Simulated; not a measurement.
# Molecular dynamics of C$_{2}$H$_{8}$BFSi (part 2 of 2)

The same run, continued: C$_{2}$H$_{8}$BFSi; RKS BLYP/def2-SVP. The geometry comes from this level: PBE0-D4/def2-TZVP.

Geometry of the input (Å):
```
C  -1.1825  -0.3267  1.1299
B  -0.0266  -0.1640  0.0981
C  0.9362  -1.3492  -0.2282
Si 0.2613  1.5864  -0.8699
F  -0.6925  2.7620  -0.3150
H  -2.0754  -0.5439  0.5198
H  -1.0637  -1.1703  1.8154
H  -1.4325  0.5785  1.6875
H  0.4823  -2.3340  -0.0832
H  1.4336  -1.3154  -1.2003
H  1.7369  -1.2738  0.5260
H  1.6668  2.0687  -0.7372
H  -0.0234  1.4470  -2.3281
```

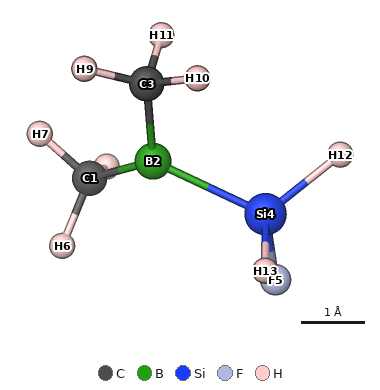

*The geometry at step 30 of the log (ball-and-stick view, seen at a tilt; atoms are numbered from 1 in the order of the input).*

## Trajectory as extended XYZ, continued
```
13
Properties=species:S:1:pos:R:3:forces:R:3 step=10 time_fs=5.0 energy=-13465.98286 temperature=700.0
C    -1.2637   -0.3343    1.1190    1.4649   1.5326   0.8799
B    -0.0551   -0.1193    0.0307   -0.7261  -1.8959   1.9463
C     0.9373   -1.3237   -0.2325    0.7388  -0.9406  -0.1168
Si    0.2967    1.5595   -0.8738   -0.6822   2.1001   0.8929
F    -0.7080    2.7689   -0.2610    0.2281  -0.5486  -0.3303
H    -2.0796   -0.5795    0.3410   -0.0963   0.9014   1.2181
H    -1.0981   -1.3129    1.6761   -0.2157   0.9052  -0.1409
H    -1.3089    0.7310    2.0265   -0.6024  -3.1477  -2.9423
H     0.7222   -2.4476   -0.2178   -0.6164   1.0236   0.3038
H     1.5199   -1.2251   -1.1692    0.3420   0.2103  -0.0050
H     1.6732   -1.2235    0.6362   -0.2724   0.1422  -0.5313
H     1.6276    2.1746   -0.6505    0.5413  -0.1901  -0.0879
H     0.0092    1.4446   -2.2892   -0.1036  -0.0924  -1.0864
13
Properties=species:S:1:pos:R:3:forces:R:3 step=13 time_fs=6.5 energy=-13466.03135 temperature=788.0
C    -1.2829   -0.3257    1.1175    1.7027   0.3741   0.5520
B    -0.0662   -0.1095    0.0141   -0.7514  -2.4447   2.2637
C     0.9425   -1.3126   -0.2393    1.0543  -1.0881  -0.0660
Si    0.3083    1.5501   -0.8713   -1.1126   2.7778  -0.1067
F    -0.7118    2.7699   -0.2480    0.4804  -0.8743  -0.5247
H    -2.1021   -0.5614    0.2987    0.2630   1.0034   1.7565
H    -1.1032   -1.3409    1.6624   -0.3620   1.3950  -0.5703
H    -1.2695    0.6290    2.0238   -0.9495  -2.5270  -2.8901
H     0.7578   -2.4623   -0.2554   -0.5703   1.4987   0.3386
H     1.5590   -1.1791   -1.1638    0.1637   0.1231   0.3035
H     1.6573   -1.2001    0.6722   -0.5527   0.0492  -0.9317
H     1.6267    2.1942   -0.6212    0.4791  -0.2854  -0.1507
H     0.0068    1.4397   -2.3478    0.1553  -0.0018   0.0259
13
Properties=species:S:1:pos:R:3:forces:R:3 step=17 time_fs=8.5 energy=-13466.35433 temperature=952.8
C    -1.2953   -0.3143    1.1152    2.0238  -2.7990  -1.9943
B    -0.0840   -0.1042   -0.0003   -0.4882  -2.7702   2.3243
C     0.9540   -1.2987   -0.2465    0.9087  -0.4271  -0.4019
Si    0.3225    1.5437   -0.8671   -1.7298   3.1244  -0.9254
F    -0.7200    2.7668   -0.2335    0.7121  -1.1136  -0.7156
H    -2.1118   -0.5048    0.3030    0.0823   0.8373   1.7113
H    -1.1083   -1.3392    1.6445   -0.4004   1.1429  -0.8580
H    -1.2435    0.4009    1.9304   -1.1550   1.0487  -0.0342
H     0.7823   -2.4370   -0.2907   -0.5288   1.2437   0.2630
H     1.6196   -1.0971   -1.1395   -0.0908  -0.1341   0.5567
H     1.6070   -1.1745    0.6955   -0.3376   0.0040  -0.7346
H     1.6173    2.2031   -0.5807    0.6163  -0.2617  -0.1884
H     0.0091    1.4252   -2.4164    0.3873   0.1046   0.9972
13
Properties=species:S:1:pos:R:3:forces:R:3 step=20 time_fs=10.0 energy=-13465.84339 temperature=696.6
C    -1.3008   -0.3106    1.1116    2.3182  -6.7702  -7.0295
B    -0.0989   -0.1081   -0.0063   -0.1777  -2.5311   2.2119
C     0.9667   -1.2862   -0.2469    0.2606   0.4652  -0.9459
Si    0.3309    1.5435   -0.8639   -2.2040   3.0341  -1.0458
F    -0.7289    2.7658   -0.2230    0.8690  -1.2284  -0.8484
H    -2.1102   -0.4451    0.3605   -0.8309   0.5620   0.8585
H    -1.1250   -1.3221    1.6201   -0.2981   0.3891  -0.8209
H    -1.2485    0.2496    1.8743   -0.7697   5.9181   5.8166
H     0.7796   -2.3870   -0.3042   -0.5193   0.3639   0.1785
H     1.6561   -1.0476   -1.1073   -0.1132  -0.2367   0.4060
H     1.5666   -1.1498    0.6837    0.2129   0.0227   0.1252
H     1.6096    2.1992   -0.5420    0.7589  -0.1925  -0.2127
H     0.0101    1.4047   -2.4424    0.4934   0.2037   1.3064
13
Properties=species:S:1:pos:R:3:forces:R:3 step=23 time_fs=11.5 energy=-13466.19501 temperature=857.2
C    -1.3025   -0.3165    1.0929    3.4483  -3.2778  -2.9612
B    -0.1150   -0.1194   -0.0068    0.2771  -1.9476   1.7943
C     0.9819   -1.2741   -0.2475   -0.2491   1.6971  -0.9444
Si    0.3361    1.5451   -0.8619   -2.3452   2.8778  -0.8824
F    -0.7393    2.7646   -0.2161    1.0156  -1.2873  -0.9416
H    -2.1271   -0.3686    0.4460   -2.4520   0.3076  -0.5935
H    -1.1478   -1.2930    1.5827   -0.1891  -0.8388  -0.4715
H    -1.2671    0.2188    1.9410   -0.6008   3.6642   3.0130
H     0.7680   -2.3276   -0.3042   -0.5903  -0.9954   0.0294
H     1.6914   -1.0084   -1.0662   -0.0062  -0.2599   0.0700
H     1.5380   -1.1269    0.6829    0.5546   0.0332   0.7632
H     1.6228    2.1905   -0.5074    0.5870  -0.2414  -0.2807
H     0.0154    1.3970   -2.4518    0.5502   0.2686   1.4055
13
Properties=species:S:1:pos:R:3:forces:R:3 step=27 time_fs=13.5 energy=-13466.53124 temperature=982.3
C    -1.2968   -0.3269    1.0649    1.4951   1.3151   1.7790
B    -0.1322   -0.1427   -0.0015    0.8617  -0.6942   0.9236
C     1.0023   -1.2545   -0.2473   -0.6266   2.0504  -0.1380
Si    0.3390    1.5516   -0.8612   -2.1555   2.5010  -0.2767
F    -0.7510    2.7604   -0.2095    1.1513  -1.2510  -0.9916
H    -2.2312   -0.2649    0.5406   -1.3574   0.2541  -0.2664
H    -1.1818   -1.2837    1.5113   -0.2026  -1.9662   0.3139
H    -1.3162    0.2887    2.1018    0.0152  -0.2194  -2.4236
H     0.7393   -2.2803   -0.2896   -0.4796  -1.6780  -0.1103
H     1.7414   -0.9760   -1.0106    0.1581  -0.2119  -0.3966
H     1.5201   -1.1006    0.7051    0.4961  -0.0498   0.8070
H     1.6654    2.1665   -0.4765    0.0993  -0.3549  -0.4039
H     0.0270    1.4058   -2.4300    0.5448   0.3048   1.1835
13
Properties=species:S:1:pos:R:3:forces:R:3 step=30 time_fs=15.0 energy=-13466.40215 temperature=868.1
C    -1.2891   -0.3311    1.0509   -1.6467   1.8447   2.1751
B    -0.1428   -0.1600    0.0061    1.2737   0.3089   0.1560
C     1.0168   -1.2341   -0.2483   -0.9834   0.6298   0.5510
Si    0.3388    1.5593   -0.8617   -1.9154   2.0624   0.3645
F    -0.7576    2.7546   -0.2056    1.1962  -1.1330  -0.9849
H    -2.3517   -0.1843    0.6084    1.2362  -0.1470   0.4448
H    -1.2030   -1.3157    1.4563   -0.3804  -1.5788   0.4704
H    -1.3574    0.3346    2.1698    0.5271  -1.1188  -3.2646
H     0.7199   -2.2875   -0.2869    0.0330  -0.4656  -0.0977
H     1.7794   -0.9559   -0.9836    0.1312  -0.1813  -0.4815
H     1.5089   -1.0785    0.7360    0.2744  -0.1788   0.3672
H     1.7020    2.1341   -0.4689   -0.2193  -0.3562  -0.4578
H     0.0393    1.4154   -2.3935    0.4733   0.3137   0.7575
13
Properties=species:S:1:pos:R:3:forces:R:3 step=33 time_fs=16.5 energy=-13466.18292 temperature=845.7
C    -1.2860   -0.3348    1.0396   -3.5015   0.8104   3.0291
B    -0.1531   -0.1757    0.0189    1.6871   1.1649  -0.6365
C     1.0281   -1.2107   -0.2476   -0.9044  -1.0376   0.8793
Si    0.3376    1.5702   -0.8613   -1.7334   1.4424   1.1567
F    -0.7622    2.7476   -0.2004    1.1930  -0.9393  -0.9488
H    -2.4459   -0.1091    0.6940    2.5886  -0.5449   0.2865
H    -1.2392   -1.3806    1.4106   -0.5046  -0.1217   0.1851
H    -1.3829    0.3490    2.1674    0.8781  -1.4354  -3.2158
H     0.7040   -2.3214   -0.2950    0.6325   1.1635  -0.0212
H     1.8271   -0.9343   -0.9704   -0.3361  -0.2647  -0.1476
H     1.5097   -1.0614    0.7690    0.0013  -0.3199  -0.2177
H     1.7298    2.0801   -0.4595   -0.3596  -0.2297  -0.4677
H     0.0532    1.4255   -2.3467    0.3590   0.3120   0.1187
13
Properties=species:S:1:pos:R:3:forces:R:3 step=37 time_fs=18.5 energy=-13466.12483 temperature=858.6
C    -1.2937   -0.3421    1.0284   -4.2334  -0.6353   3.1932
B    -0.1678   -0.1941    0.0336    2.0599   1.9504  -1.3934
C     1.0365   -1.1818   -0.2469   -0.0981  -2.1570   0.9008
Si    0.3302    1.5872   -0.8590   -1.4689   0.6237   2.1905
F    -0.7684    2.7390   -0.1927    1.1111  -0.6202  -0.8322
H    -2.4846   -0.0189    0.8083    2.7806  -0.9092  -0.4005
H    -1.3017   -1.4565    1.3579   -0.4690   1.2124  -0.0117
H    -1.3750    0.3108    2.0624    1.1274  -1.1484  -2.0667
H     0.7121   -2.3442   -0.3295    0.8758   2.0773   0.1582
H     1.8920   -0.9234   -0.9619   -1.1104  -0.2529   0.3507
H     1.5301   -1.0607    0.7971   -0.3302  -0.3960  -0.7850
H     1.7524    2.0053   -0.4738   -0.3866  -0.0018  -0.3800
H     0.0669    1.4522   -2.2867    0.1418   0.2570  -0.9240
13
Properties=species:S:1:pos:R:3:forces:R:3 step=40 time_fs=20.0 energy=-13466.31596 temperature=897.8
C    -1.3105   -0.3509    1.0266   -3.3533  -2.0292   0.7452
B    -0.1732   -0.2028    0.0406    1.9224   2.2681  -1.5064
C     1.0442   -1.1614   -0.2497    0.1001  -2.3956   1.2763
Si    0.3233    1.5997   -0.8540   -1.3713   0.1086   2.5957
F    -0.7751    2.7334   -0.1880    1.0244  -0.3798  -0.7180
H    -2.4429    0.0304    0.8810    1.8441  -0.9267  -1.0459
H    -1.3601   -1.4678    1.3231   -0.3786   1.1540   0.1383
H    -1.3524    0.2576    1.9325    1.2884   0.3458   0.8387
H     0.7328   -2.3109   -0.3522    0.7438   1.7875   0.1997
H     1.9162   -0.9291   -0.9409   -1.0467   0.0066   0.1598
H     1.5473   -1.0768    0.8047   -0.4944  -0.3269  -0.9582
H     1.7580    1.9616   -0.5123   -0.2554   0.1800  -0.2171
H     0.0812    1.4746   -2.2575   -0.0234   0.2076  -1.5081
13
Properties=species:S:1:pos:R:3:forces:R:3 step=43 time_fs=21.5 energy=-13466.25714 temperature=904.7
C    -1.3336   -0.3636    1.0269   -1.6693  -3.9312  -3.2217
B    -0.1715   -0.2066    0.0469    1.4583   2.3226  -1.3569
C     1.0534   -1.1469   -0.2462   -0.1269  -1.9746   1.2102
Si    0.3148    1.6096   -0.8457   -1.2069  -0.3319   2.3261
F    -0.7808    2.7269   -0.1847    0.8907  -0.1250  -0.5875
H    -2.3726    0.0646    0.9283    0.0999  -0.4835  -1.5602
H    -1.4246   -1.4489    1.2917   -0.3139   0.3691   0.4536
H    -1.3036    0.2164    1.8321    1.6868   2.7454   4.7912
H     0.7654   -2.2502   -0.3735    0.3838   0.7872   0.1128
H     1.9186   -0.9207   -0.9084   -0.5760   0.2994  -0.3563
H     1.5644   -1.1145    0.7756   -0.3287  -0.1785  -0.3025
H     1.7650    1.9280   -0.5619   -0.1737   0.3160  -0.0278
H     0.1102    1.5007   -2.2574   -0.1241   0.1850  -1.4810
13
Properties=species:S:1:pos:R:3:forces:R:3 step=47 time_fs=23.5 energy=-13466.52851 temperature=1016.3
C    -1.3661   -0.3890    1.0175    1.5294  -0.9065  -1.4643
B    -0.1641   -0.2016    0.0530    0.8339   1.8477  -1.0967
C     1.0659   -1.1382   -0.2369   -0.4416   0.5234   0.9606
Si    0.3025    1.6219   -0.8316   -0.8882  -0.8587   0.8034
F    -0.7884    2.7180   -0.1808    0.6602   0.2336  -0.4163
H    -2.2838    0.1063    0.9438   -2.3751   0.9127  -1.6157
H    -1.5280   -1.4072    1.2618   -0.3462  -1.5720   0.9678
H    -1.1613    0.2381    1.8419    1.4590   0.6860   2.2967
H     0.8265   -2.1507   -0.4036   -0.5552  -2.1309  -0.3535
H     1.8969   -0.8905   -0.8862    0.2208   0.6666  -0.9304
H     1.5749   -1.1663    0.7333    0.2384  -0.0487   0.9219
H     1.7746    1.8937   -0.6196   -0.1755   0.4438   0.1940
H     0.1620    1.5338   -2.3146   -0.1599   0.2031  -0.2675
13
Properties=species:S:1:pos:R:3:forces:R:3 step=50 time_fs=25.0 energy=-13466.63247 temperature=1321.6
C    -1.3895   -0.4132    1.0045    2.7808   1.7906   0.8790
B    -0.1574   -0.1949    0.0595    0.4199   1.2722  -0.8392
C     1.0768   -1.1322   -0.2265   -0.4487   1.1813   0.6955
Si    0.2933    1.6339   -0.8206   -0.5726  -1.2647  -0.3265
F    -0.7908    2.7109   -0.1807    0.3470   0.6041  -0.2021
H    -2.2647    0.1619    0.9166   -1.8933   0.9923  -1.1092
H    -1.6146   -1.4143    1.2543   -0.3105  -1.6665   0.9617
H    -1.0144    0.2763    1.9102   -0.0396  -1.5919  -0.7925
H     0.8626   -2.1284   -0.4375   -0.8045  -2.6438  -0.5943
H     1.8747   -0.8421   -0.8996    0.3352   0.6490  -0.7313
H     1.5792   -1.2119    0.7315    0.5091   0.0119   1.1509
H     1.7710    1.8863   -0.6453   -0.1296   0.5025   0.3151
H     0.1879    1.5718   -2.3651   -0.1933   0.1631   0.5928
```

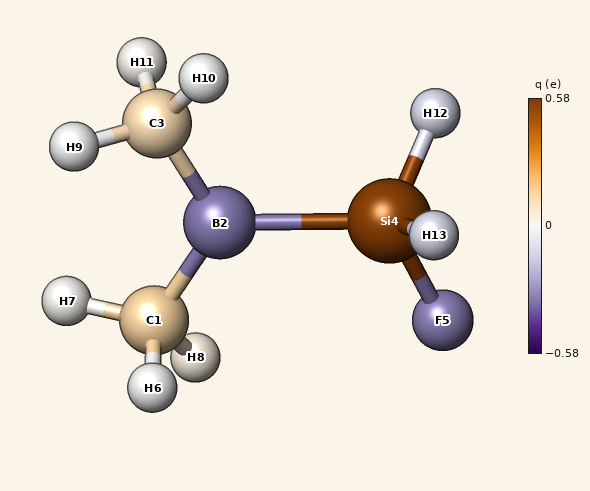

*Mulliken charges, as the colour of each atom (ball-and-stick view, seen at a tilt; atoms are numbered from 1 in the order of the input).*

By element: C +0.11 to +0.14, B −0.33, Si +0.55, F −0.32 and H −0.11 to +0.04 e.

## Summary

```tsv
quantity	value
outcome	finished
mean temperature over the second half	943 K
trajectory	50 steps, 25 fs
ensemble	nvt_langevin
temperature in the input	1500 K
time step	0.5 fs
potential energy (last step)	−13466.6328 eV
SCF solution under orbital rotations (last step)	stable
largest force (length of the vector) (last step)	3.422 eV/Å
dipole moment (last step)	2.04 D
hardware	4 threads of Intel Xeon, 15 GiB of memory available, shared host
wall time	51 s (CPU time 3 min)
peak memory	0.57 GiB
```

## Notes

So short a trajectory is not equilibrated. The logged temperature at the start can lie below the typed one, since it is counted over all degrees of freedom. The mean temperature stays far from the 1500 K of the thermostat over the second half: the run isn't equilibrated.
